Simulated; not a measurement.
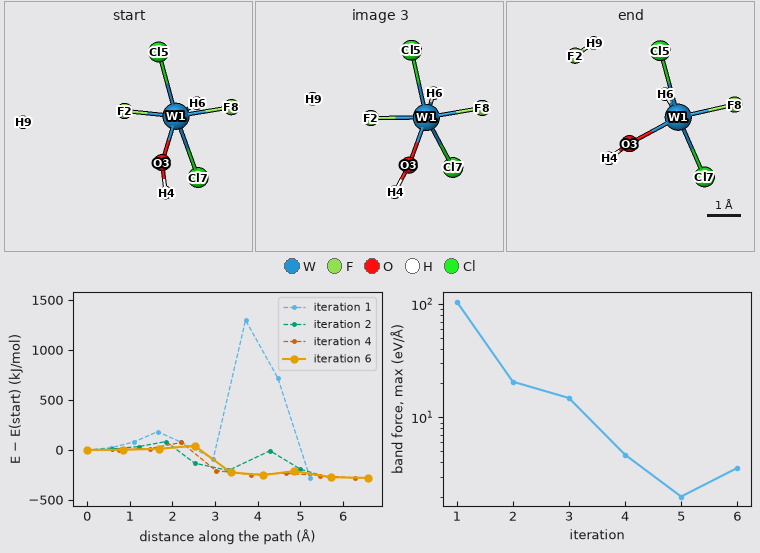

A search for the minimum-energy path of WH$_{3}$OCl$_{2}$F$_{2}$ (multiplicity 2), made up at the start of WH2OCl2F2 and H by the nudged elastic band. Images are numbered from 0 (start) to 8 (end). The plot follows the band through its iterations. Style: ball-and-stick. Shown at a tilt.

Theory: UHF/def2-SVP. Set-up: 7 movable images; climbing image; force threshold 0.03 eV/Å; iteration limit 6; starting path through a guess of the saddle point.

Q: How did the profile develop, and is the result final?

A: The result isn't final. The band hadn't converged when the run stopped after 6 iterations. The largest component of the band force went from 110 to 3.6 eV/Å. The barrier read from it is provisional: over the last two iterations the highest image moved from 75.2 kJ/mol to 41.5 kJ/mol. The iteration limit was low. The first iteration put the highest image at 1298.8 kJ/mol. Forward barrier 41.5 kJ/mol, backward barrier 321.9 kJ/mol, with image 3 at the top; the reaction energy is −280.4 kJ/mol. The profile has 2 maxima (images 3, 6) with a dip at image 5 (−252.3 kJ/mol), which on an unconverged band is provisional.

Limits of the set-up: the start holds two separate molecules, 3.6 Å apart at their closest, whose relative position is a soft coordinate and is computed without a dispersion correction; Hartree-Fock leaves out electron correlation.

The run took 4.8 min on 4 threads of Arm Neoverse V1 (shared host), peak memory 0.43 GiB.
